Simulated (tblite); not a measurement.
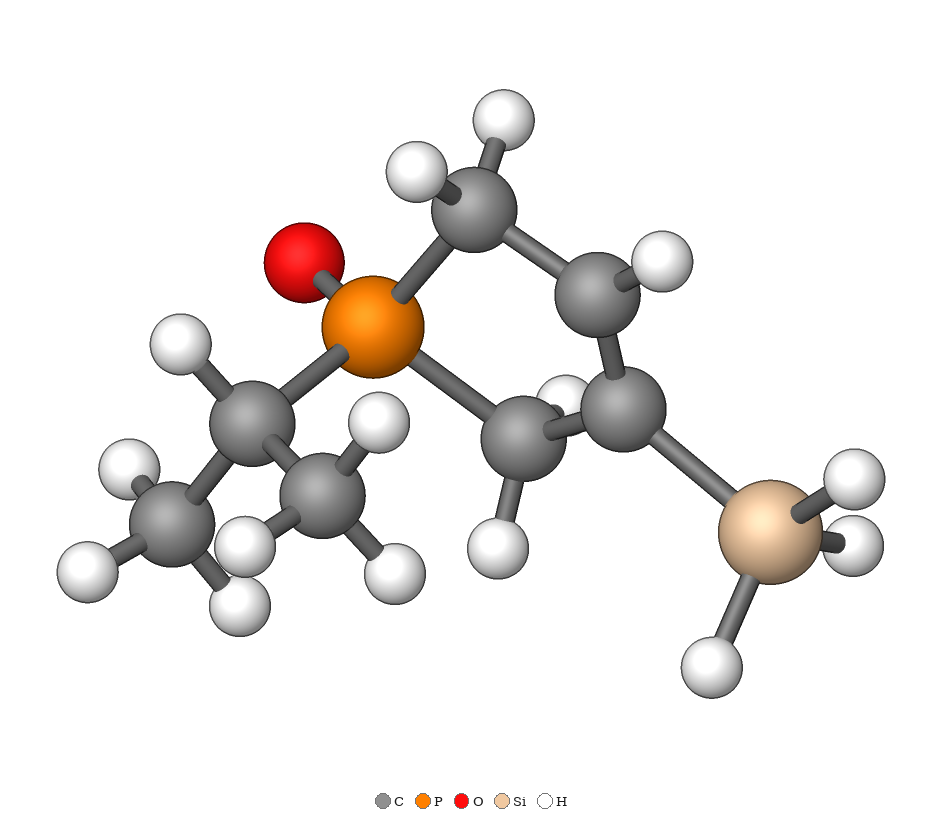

Simulated data, not a measurement (program: tblite).

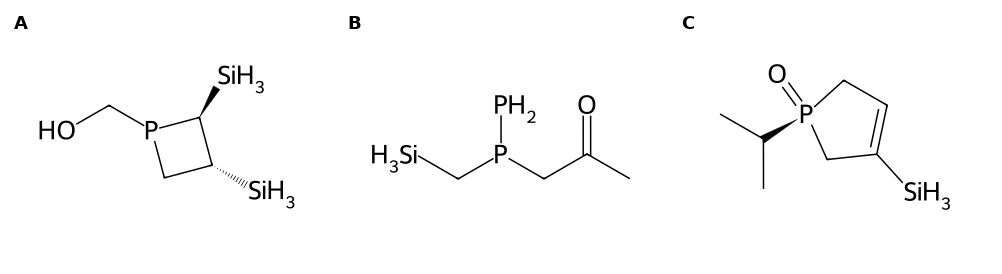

### Which structural formula matches the 3D model?

C, `CC(C)[P@@]1(=O)CC=C([SiH3])C1`.

Timing: 3 timed runs behind this (inputs of 20 to 25 atoms) took 1.1 to 1.8 s of wall time each, on one thread of AMD EPYC 9R14 or Intel Xeon Platinum 8488C. The hosts were shared, so the times are rough.
